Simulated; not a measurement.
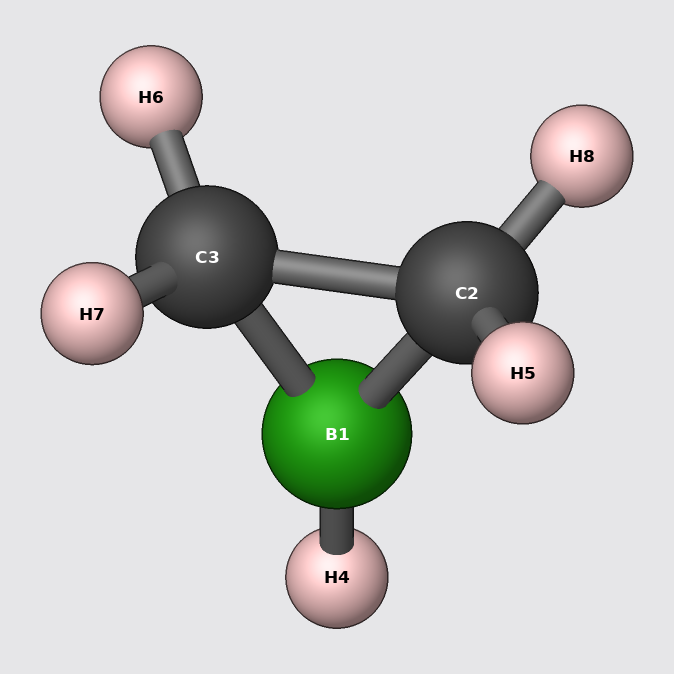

The questions are on Mulliken charges. The computed structure is the end point of a PBE0-D4/def2-TZVP optimisation. No frequency run is at hand to confirm it as a minimum. Method: RKS PBE0-D4/def2-TZVP.

Give the Mulliken charges atom by atom.

```json
{"atom": "B1", "value (e)": "0.08"}
{"atom": "C2", "value (e)": "−0.33"}
{"atom": "C3", "value (e)": "−0.33"}
{"atom": "H4", "value (e)": "0.05"}
{"atom": "H5", "value (e)": "0.13"}
{"atom": "H6", "value (e)": "0.13"}
{"atom": "H7", "value (e)": "0.13"}
{"atom": "H8", "value (e)": "0.13"}
```

Mulliken values depend strongly on the basis set and can even reverse the polarity of a bond.

Run time: the PBE0-D4/def2-TZVP run behind this (8 atoms in its input) took 7 s (wall time) on 2 threads of Arm Neoverse V2. The host was shared with other jobs. The program was a development build.
